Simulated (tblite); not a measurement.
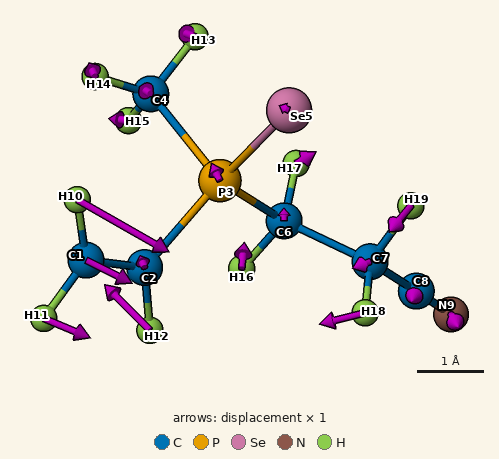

This is a relaxation of C$_{6}$H$_{10}$NPSe. The starting structure is drawn; purple arrows show the displacements, at their true length. The two geometries are superimposed by the best rigid fit.

The picture is a ball-and-stick view, seen at a tilt.

These are results of GFN2-xTB geometry optimisation, gas phase in tblite 0.8.0, not measurements. 

Describe the change and its energy.

The atom that moves furthest after the best rigid fit is H10 (1.65 Å). By element the largest moves are H 1.65 Å, C 0.81 Å, N 0.59 Å, P 0.34 Å, Se 0.18 Å. Near-neighbour distances that change, for instance: C7–H19 1.134 → 1.096 Å, C4–H13 1.120 → 1.090 Å, C7–C8 1.469 → 1.439 Å, P3–C6 1.822 → 1.851 Å. Bond angles that change, for instance: C4–P3–Se5 101.3° → 114.6°, C2–C1–H11 116.3° → 122.8°, P3–C4–H15 105.2° → 111.5°. Among other motions, groups turn about C2–P3 by about 55°. Over 150 geometry steps the energy falls by 11.6 kcal/mol.
